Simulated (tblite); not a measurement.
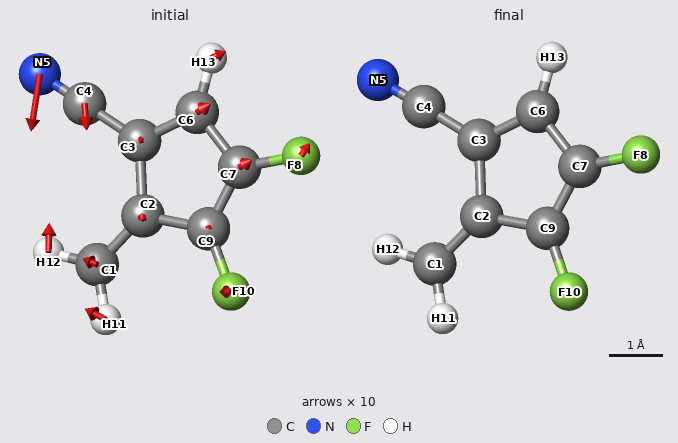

The structure of C₇H₃F₂N before (left) and after (right) a relaxation, at one scale. The red arrows give the displacements, 10 times their true length.

A ball-and-stick model, seen at a tilt.

These are results of GFN2-xTB geometry optimisation, gas phase (tblite 0.8.0), not measurements. 

What changed between the two?

After 28 geometry steps the energy has fallen by 1.89 kcal/mol. N5 moves most after the best rigid fit: 0.11 Å. Largest moves by element: N 0.11 Å, H 0.06 Å, C 0.05 Å, F 0.03 Å. Near-neighbour distances that change, for instance: C3–C4 1.429 → 1.399 Å, C3–C6 1.333 → 1.359 Å, C7–C9 1.334 → 1.352 Å, C2–C3 1.460 → 1.474 Å. Among the angles between lasting bonds that change: C1–C2–C9 124.9° → 127.4°, C2–C3–C4 125.8° → 123.5°, C2–C9–F10 124.8° → 122.7°.

Cost: the GFN2-xTB geometry optimisation behind this (13 atoms in its input) took 0.18 s of wall time on one thread of Arm Neoverse V1, with a peak memory of 0.18 GiB. The host was shared, so the time is rough.
